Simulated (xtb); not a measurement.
**Run report: C3H8AlB, energy and gradient calculation**

System: C3H8AlB.
Method: GFN1-xTB (xtb 6.7.1).

A bond length was changed on purpose from its optimised value.

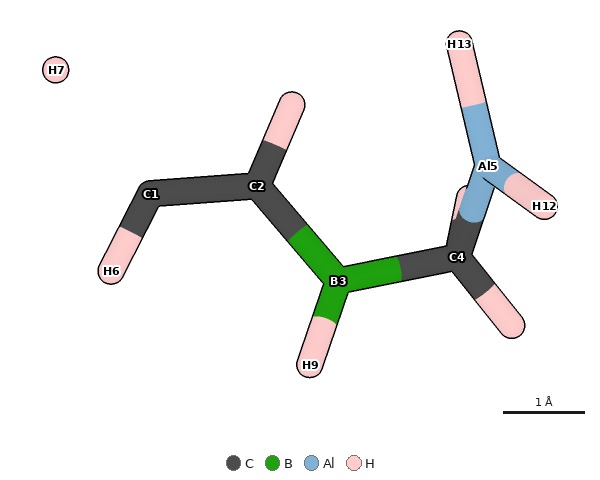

*The structure as given in the input (stick view, seen at a tilt; atoms are numbered from 1 in the order of the input). Sticks mark near contacts.*

Input (coord)
```
$coord angs
    -1.1954670    -0.4986640     1.4959280  C
    -0.2284070    -0.3701840     0.5919180  C
     1.3009530    -0.4945040     0.8555980  B
     2.2071430    -0.6843740    -0.3745520  C
     2.0114430     1.1754360    -1.1042020  Al
    -0.9686470    -0.7232140     2.5266080  H
    -3.0854200    -0.3404600     1.0663700  H
    -0.5331770    -0.1663540    -0.4379920  H
     1.7313230    -0.3660440     1.9409080  H
     3.2377530    -1.0098840    -0.2092820  H
     1.7600830    -1.2767540    -1.1869320  H
     3.0391130     2.3188760    -0.8910020  H
     0.8032230     1.5923560    -1.9823420  H
$end
```

Run on 1 thread of Intel Xeon (Granite Rapids), 120 GiB of memory available, shared host.

Command:
```bash
xtb coord --grad --json --gfn 1 --parallel 1 > coord.out
```

The program's output
```
* xtb version 6.7.1
   ID    Z sym.   atoms
    1    6 C      1, 2, 4
    2    5 B      3
    3   13 Al     5
    4    1 H      6-13

           -------------------------------------------------
          |                Calculation Setup                |
           -------------------------------------------------

          program call               : xtb coord --grad --json --gfn 1 --parallel 1
          coordinate file            : coord
          omp threads                :                     1

molecular fragmentation (1/2 indicates fragments):
1111112121112
# atoms in fragment 1/2:    10     3
 fragment masses (1/2) :       78.86        3.02
CMA distance (Bohr)    :   2.487
constraining FC (au)   :  0.0500

           -------------------------------------------------
          |                 G F N 1 - x T B                 |
           -------------------------------------------------

      * Hamiltonian:
        H0-scaling (s, p, d)           1.850000    2.250000    2.000000
        zeta-weighting                 0.000000
      * Dispersion:
        s8                             2.400000
        a1                             0.630000
        a2                             5.000000
        s9                             0.000000
      * Repulsion:
        kExp                           1.500000
        rExp                           1.000000
      * Coulomb:
        alpha                          2.000000
        third order                    atomic
        anisotropic                    false
      * Halogen bond correction:
        rad-scale                      1.300000
        damping                        0.440000

          ...................................................
          :                      SETUP                      :
          :.................................................:
          :  # basis functions                  42          :
          :  # atomic orbitals                  41          :
          :  # shells                           27          :
          :  # electrons                        26          :
          :  # halogen bonds                     0          :
          :  max. iterations                   250          :
          :  Hamiltonian                  GFN1-xTB          :
          :  restarted?                      false          :
          :  GBSA solvation                  false          :
          :  PC potential                    false          :
          :  electronic temp.          300.0000000     K    :
          :  accuracy                    1.0000000          :
          :  -> integral cutoff          0.2500000E+02      :
          :  -> integral neglect         0.1000000E-07      :
          :  -> SCF convergence          0.1000000E-05 Eh   :
          :  -> wf. convergence          0.2000000E-04 e    :
          :  Broyden damping             0.4000000          :
          :  net charge                          0          :
          :  unpaired electrons                  0          :
          ...................................................

 iter      E             dE          RMSdq      gap      omega  full diag
   1    -13.2369887 -0.132370E+02  0.784E+00    3.34       0.0  T
   2    -13.3043721 -0.673834E-01  0.517E+00    3.33       1.0  T
   3    -13.2803215  0.240506E-01  0.255E+00    3.25       1.0  T
   4    -13.3304552 -0.501337E-01  0.421E-01    3.18       1.0  T
   5    -13.3315230 -0.106776E-02  0.117E-01    3.35       1.0  T
   6    -13.3315773 -0.543462E-04  0.247E-02    3.35       1.1  T
   7    -13.3315813 -0.393350E-05  0.791E-03    3.35       3.5  T
   8    -13.3315816 -0.391767E-06  0.163E-03    3.34      17.0  T
   9    -13.3315817 -0.205365E-07  0.418E-04    3.34      66.4  T
  10    -13.3315817 -0.476826E-09  0.194E-04    3.34     143.2  T
  11    -13.3315817 -0.978702E-10  0.281E-05    3.34     988.2  T

   *** convergence criteria satisfied after 11 iterations ***

         #    Occupation            Energy/Eh            Energy/eV
      -------------------------------------------------------------
         1        2.0000           -0.6359831             -17.3060
       ...           ...                  ...                  ...
         7        2.0000           -0.5073748             -13.8064
         8        2.0000           -0.4851331             -13.2011
         9        2.0000           -0.4626318             -12.5889
        10        2.0000           -0.4576490             -12.4533
        11        2.0000           -0.4479567             -12.1895
        12        2.0000           -0.4253313             -11.5739
        13        2.0000           -0.4226972             -11.5022 (HOMO)
        14                         -0.2998150              -8.1584 (LUMO)
        15                         -0.2915850              -7.9344
        16                         -0.2092605              -5.6943
        17                         -0.1867008              -5.0804
        18                         -0.1354466              -3.6857
       ...                                ...                  ...
        41                          1.0253695              27.9017
      -------------------------------------------------------------
                  HL-Gap            0.1228821 Eh            3.3438 eV
             Fermi-level           -0.3612561 Eh           -9.8303 eV

 SCC (total)                   0 d,  0 h,  0 min,  0.009 sec
 SCC setup                      ...        0 min,  0.000 sec (  0.885%)
 Dispersion                     ...        0 min,  0.000 sec (  0.513%)
 classical contributions        ...        0 min,  0.000 sec (  0.199%)
 integral evaluation            ...        0 min,  0.003 sec ( 28.850%)
 iterations                     ...        0 min,  0.002 sec ( 24.651%)
 molecular gradient             ...        0 min,  0.004 sec ( 43.792%)
 printout                       ...        0 min,  0.000 sec (  1.014%)

         :::::::::::::::::::::::::::::::::::::::::::::::::::::
         ::                     SUMMARY                     ::
         :::::::::::::::::::::::::::::::::::::::::::::::::::::
         :: total energy             -13.158486485676 Eh    ::
         :: gradient norm              0.095831729209 Eh/a0 ::
         :: HOMO-LUMO gap              3.343793221038 eV    ::
         ::.................................................::
         :: SCC energy               -13.331581667253 Eh    ::
         :: -> electrostatic           0.007015906812 Eh    ::
         :: repulsion energy           0.177568861809 Eh    ::
         :: dispersion energy         -0.004473680233 Eh    ::
         :: halogen bond corr.         0.000000000000 Eh    ::
         :: add. restraining           0.000000000000 Eh    ::
         :: total charge              -0.000000000000 e     ::
         :::::::::::::::::::::::::::::::::::::::::::::::::::::

           -------------------------------------------------
          |                Property Printout                |
           -------------------------------------------------

    * Orbital Energies and Occupations

         #    Occupation            Energy/Eh            Energy/eV
      -------------------------------------------------------------
         1        2.0000           -0.6359831             -17.3060
         2        2.0000           -0.6186093             -16.8332
         3        2.0000           -0.5851257             -15.9221
         4        2.0000           -0.5656728             -15.3927
         5        2.0000           -0.5344167             -14.5422
         6        2.0000           -0.5262381             -14.3197
         7        2.0000           -0.5073748             -13.8064
         8        2.0000           -0.4851331             -13.2011
         9        2.0000           -0.4626318             -12.5889
        10        2.0000           -0.4576490             -12.4533
        11        2.0000           -0.4479567             -12.1895
        12        2.0000           -0.4253313             -11.5739
        13        2.0000           -0.4226972             -11.5022 (HOMO)
        14                         -0.2998150              -8.1584 (LUMO)
        15                         -0.2915850              -7.9344
        16                         -0.2092605              -5.6943
        17                         -0.1867008              -5.0804
        18                         -0.1354466              -3.6857
        19                         -0.1178365              -3.2065
        20                         -0.1099794              -2.9927
        21                         -0.0971570              -2.6438
        22                         -0.0891833              -2.4268
        23                         -0.0753952              -2.0516
        24                         -0.0555041              -1.5103
       ...                                ...                  ...
        41                          1.0253695              27.9017
      -------------------------------------------------------------
                  HL-Gap            0.1228821 Eh            3.3438 eV
             Fermi-level           -0.3612561 Eh           -9.8303 eV

  Mulliken/CM5 charges         n(s)   n(p)   n(d)
     1C    -0.01057 -0.06502   1.154  2.857  0.000
     2C    -0.09872 -0.08871   1.100  2.999  0.000
     3B     0.16923 -0.10102   0.992  1.839  0.000
     4C    -0.22310 -0.22735   1.056  3.167  0.000
     5Al    0.37078  0.17308   1.303  1.082  0.244
     6H     0.03336  0.08816   0.967  0.000  0.000
     7H    -0.04030 -0.03394   1.040  0.000  0.000
     8H     0.03879  0.10061   0.961  0.000  0.000
     9H    -0.08112  0.02878   1.081  0.000  0.000
    10H     0.04977  0.10936   0.950  0.000  0.000
    11H     0.05434  0.11751   0.946  0.000  0.000
    12H    -0.12996 -0.04974   1.130  0.000  0.000
    13H    -0.13251 -0.05173   1.133  0.000  0.000

Wiberg/Mayer (AO) data.
largest (>0.10) Wiberg bond orders for each atom

 ---------------------------------------------------------------------------
     #   Z sym  total        # sym  WBO       # sym  WBO       # sym  WBO
 ---------------------------------------------------------------------------
     1   6 C    3.952 --     2 C    1.960     6 H    0.981     7 H    0.865
     2   6 C    3.974 --     1 C    1.960     3 B    0.977     8 H    0.928
     3   5 B    3.410 --     4 C    1.177     2 C    0.977     9 H    0.926
                             5 Al   0.175
     4   6 C    3.954 --     3 B    1.177    10 H    0.931    11 H    0.907
                             5 Al   0.766
     5  13 Al   2.901 --    13 H    0.852    12 H    0.847     4 C    0.766
                             3 B    0.175
     6   1 H    1.022 --     1 C    0.981
     7   1 H    0.982 --     1 C    0.865
     8   1 H    1.012 --     2 C    0.928
     9   1 H    0.990 --     3 B    0.926
    10   1 H    0.997 --     4 C    0.931
    11   1 H    0.999 --     4 C    0.907
    12   1 H    0.980 --     5 Al   0.847
    13   1 H    0.983 --     5 Al   0.852
 ---------------------------------------------------------------------------

Topologies differ in total number of bonds
Writing topology from bond orders to xtbtopo.mol

 dipole moment from electron density (au)
     X       Y       Z
   0.5088  -0.3072  -0.3623  total (Debye):    1.769

           -------------------------------------------------
          | TOTAL ENERGY              -13.158486485676 Eh   |
          | GRADIENT NORM               0.095831729209 Eh/α |
          | HOMO-LUMO GAP               3.343793221038 eV   |
           -------------------------------------------------

------------------------------------------------------------------------
------------------------------------------------------------------------
 total:
 *  cpu-time:     0 d,  0 h,  0 min,  0.014 sec
 * ratio c/w:     1.000 speedup
 SCF:
 *  cpu-time:     0 d,  0 h,  0 min,  0.009 sec
 * ratio c/w:     1.000 speedup
```

Standard error
```
normal termination of xtb
```

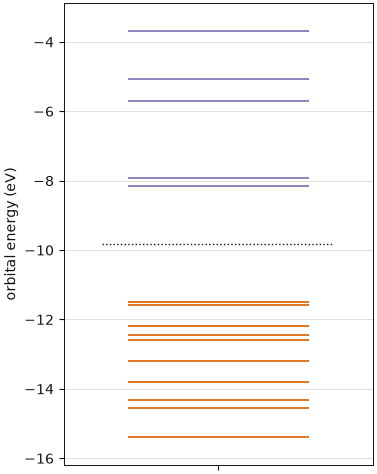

*Orbital energies near the frontier; the dotted line parts filled from empty levels, and levels within 0.02 eV of each other stand side by side.*

Highest filled −11.50 eV, lowest empty −8.16 eV, 3.34 eV apart.

Key numbers

```json
{"quantity": "outcome", "value": "converged"}
{"quantity": "electrons treated", "value": "26"}
{"quantity": "total energy", "value": "−13.158486 hartree"}
{"quantity": "dispersion energy", "value": "−0.004474 hartree"}
{"quantity": "basis functions", "value": "42"}
{"quantity": "largest force", "value": "3.898 eV/Å"}
{"quantity": "HOMO", "value": "−11.50 eV"}
{"quantity": "LUMO", "value": "−8.16 eV"}
{"quantity": "dipole moment", "value": "1.77 D"}
{"quantity": "peak memory", "value": "0.068 GiB"}
```
